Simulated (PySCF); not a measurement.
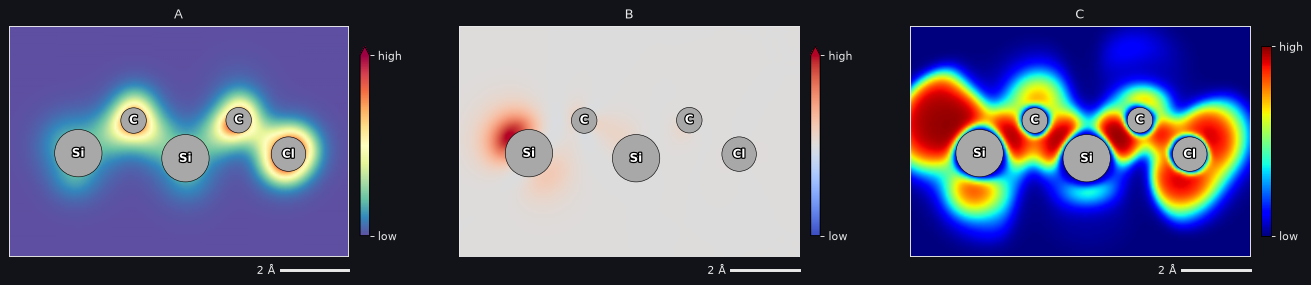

C₂H₆Cl₃Si₂ (doublet): 3 fields on the plane of atoms Si3, C5 and Cl6, with unlabelled colour scales. Grey discs cover the atomic cores.

Geometry: GFN2-xTB.

These are results of UKS B3LYP, pcH-1 on C Cl H Si, non-relativistic, mean-field spin-orbit, GIAO (PySCF 2.14.0, density-fitted response routines), not measurements.

> Which field does each panel show? The fields are: electron density, electron localisation function and spin density.

Panel A: electron density. Panel B: spin density (confined to the atoms that carry the unpaired spin). Panel C: electron localisation function. From the grid: C–Cl (1.78 Å): ρ is about 1.3 e/Å³ halfway; the ELF peaks at about 0.90 between the atoms (a covalent bond). C–Si (1.89 Å): ρ is about 0.92 e/Å³ halfway; the ELF peaks at about 0.95 between the atoms (localised, covalent bonding).

The PySCF run behind this (13 atoms in its input) took 90 s of wall time on one thread of Arm Neoverse V2, with a peak memory of 1.1 GiB. The host was shared with other jobs.
